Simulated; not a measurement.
```xyz
7
charge 1, multiplicity 1
C     0.6986   -0.9756    0.8030
B    -0.2748   -0.0880    0.4162
C    -1.2766    0.8521   -0.0331
C    -1.1534    1.4071   -1.2691
S    -1.0139    2.0180   -2.6350
H     1.4374   -1.6763    1.1485
H    -2.1380    1.1469    0.5698
```

Describe the molecule in this file.

Formula C3H2BS(+). This geometry has Cs symmetry. All atoms lie on one plane. Coordination: 2 C linear; 1 B linear; 1 C trigonal planar.

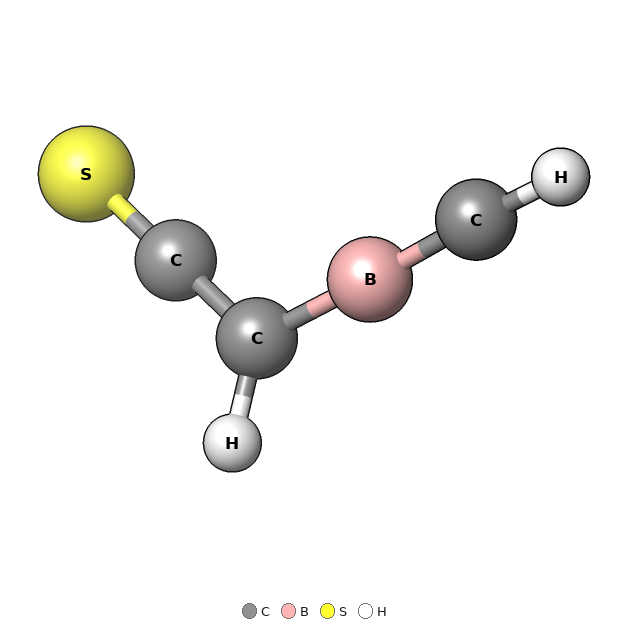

Source: calculation with the program.

Cost: the CCSD(T)/def2-TZVPP run behind this (7 atoms in its input) needed 61 s on 2 threads of Arm Neoverse V2. The host was shared, so the time is rough. The program was a development build.
